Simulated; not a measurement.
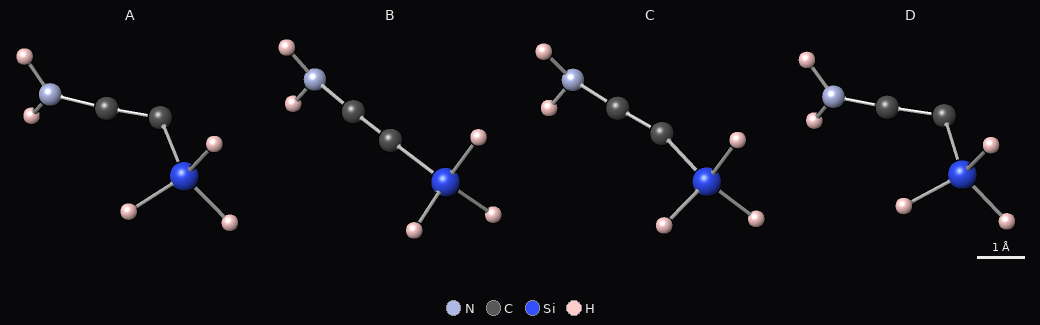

4 geometries from one relaxation of C₂H₅NSi, in shuffled order. The picture is a ball-and-stick view, seen from a free direction.



The calculation used an electronic-structure code, RKS PBE-D4/def2-SVP. (force threshold 0.03 eV/Å; at most 250 steps)

> Put them in the order of the run, from the start to the converged end.

D, A, C, B. They are steps 0, 2, 5, 9, at +20.7 kcal/mol, +7.10 kcal/mol, +1.64 kcal/mol relative to the last. An H atom moves most after the best rigid fit: 1.05 Å. By element the largest moves are H 1.05 Å, C 0.99 Å, N 0.55 Å, Si 0.24 Å. Near-neighbour distances that change, for instance: C–N 1.215 → 1.341 Å, C–C 1.307 → 1.237 Å, C–Si 1.849 → 1.819 Å, H–Si 1.485 → 1.508 Å. Among the angles between lasting bonds that change: C–C–Si 121.0° → 179.6°, C–N–H 127.9° → 116.9°, C–Si–H 108.6° → 112.3°. Over 9 geometry steps the energy falls by 20.7 kcal/mol. The largest force component goes from 8.2 to 0.027 eV/Å.

The run behind this (9 atoms in its input) took 19 s (wall time) on 2 threads of Intel Xeon Platinum 8175M. Launch command: `dft run in.yaml --threads 2 --pin off --events-out ev --progress --plain --max-ram 4352MiB`. The host was shared with other jobs. The program was a development build.
